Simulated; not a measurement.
# CH8AlNSi: what the fields show

```xyz
12

C    -1.8134    1.0801   -0.4266
Al   -0.5506    0.7327    1.0659
Si    1.4550   -0.7496    0.8294
N     1.6493   -1.5697   -0.7218
H    -1.6270    0.4656   -1.3127
H    -1.7522    2.1324   -0.7351
H    -2.8501    0.9123   -0.1097
H    -0.8431    1.4516    2.4631
H     1.4142   -1.8355    1.8555
H     2.6963    0.0427    1.0883
H     1.5723   -1.0093   -1.5521
H     1.1057   -2.4048   -0.8502
```

Theory: RHF/cc-pVDZ.

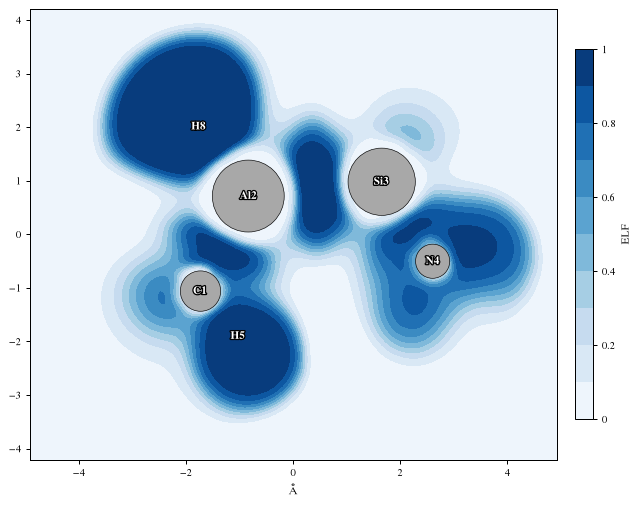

Figure 1. ELF on the plane of atoms C1, Al2 and Si3. Grey discs cover the atomic cores.

### Read the bonding off the picture.

The section cuts through C, Al, Si, N and H sites. Si–N (1.77 Å): the ELF peaks at about 0.90 between the atoms; a shared but strongly polarised pair. C–Al (1.99 Å): the ELF peaks at about 0.95 between the atoms; a shared but strongly polarised pair. Al–Si (2.51 Å): the ELF peaks at about 1 between the atoms: a shared electron pair. C–H (1.09 Å): the ELF climbs to about 1 towards the hydrogen, as it does in any bond to H; an ordinary covalent bond to hydrogen. Al–H (1.60 Å): the ELF climbs to about 1 towards the hydrogen. The ELF also peaks beside N4, away from the bonds: lone-pair regions.

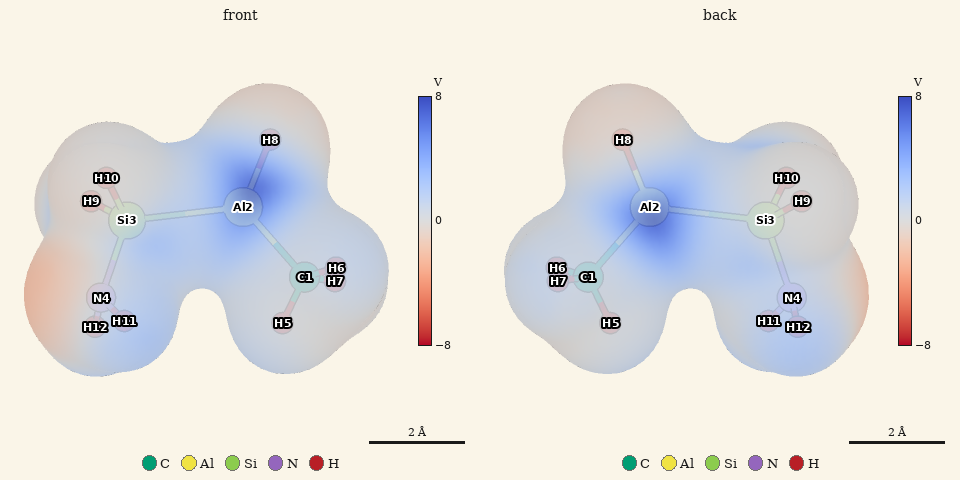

Figure 2. The molecular electrostatic potential painted on the density surface at 0.004 e/bohr³, seen from the front and from behind; red is negative and blue positive.

### Which sites attract a positive test charge, and which a negative one?

A positive charge is drawn to the negative regions and a negative charge to the positive ones. The most negative region (about −2.1 V) lies over N4, the most positive (about +6.3 V) over Al2. N4 is a likely acceptor of a hydrogen bond.

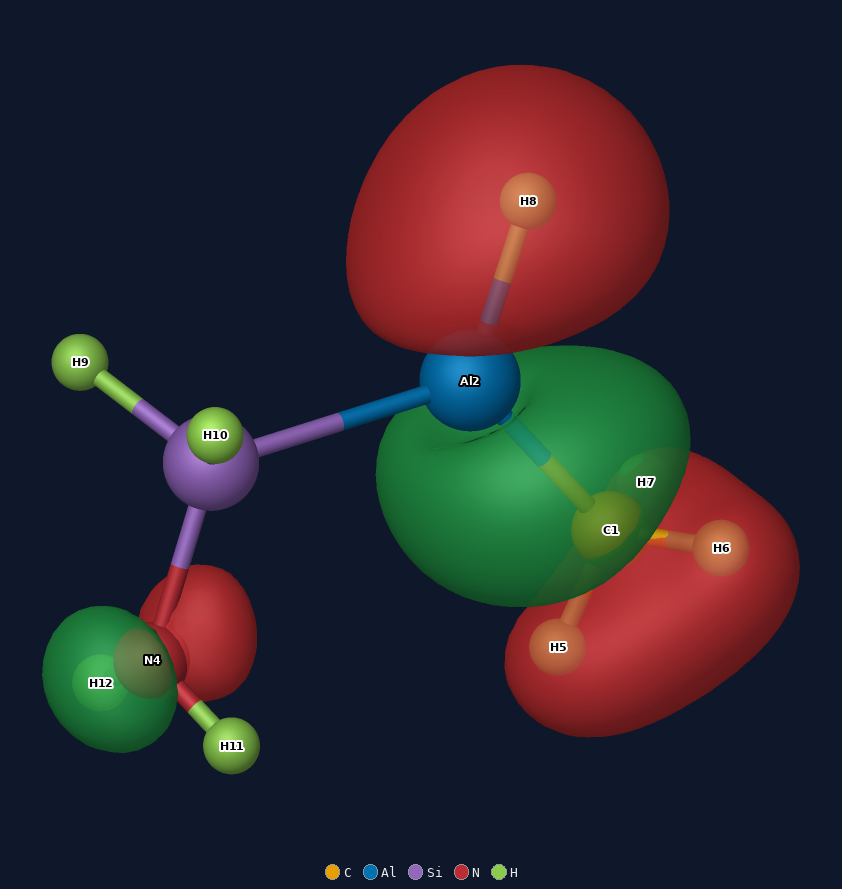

Figure 3. The HOMO−1 at ±0.08 Å⁻³ᐟ² (green and red are the two phases), seen at a tilt.

### Describe this orbital and give its energy.

Its weight (Hirshfeld) is mainly on C1 (about 35 %), Al2 (about 25 %) and H8 (about 20 %). Its energy is −11.02 eV.

Timing: the run behind this (12 atoms in its input) needed 77 s of wall time on 2 threads of AMD EPYC 7R43 (Zen 3), with a peak memory of 0.22 GiB. Command: `dft run input.yaml --threads 2 --pin off --max-ram 3072MiB --backend cpu --events-out ev --progress --plain --runs-dir out`. The host was shared, so the time is rough. The program was a development build.
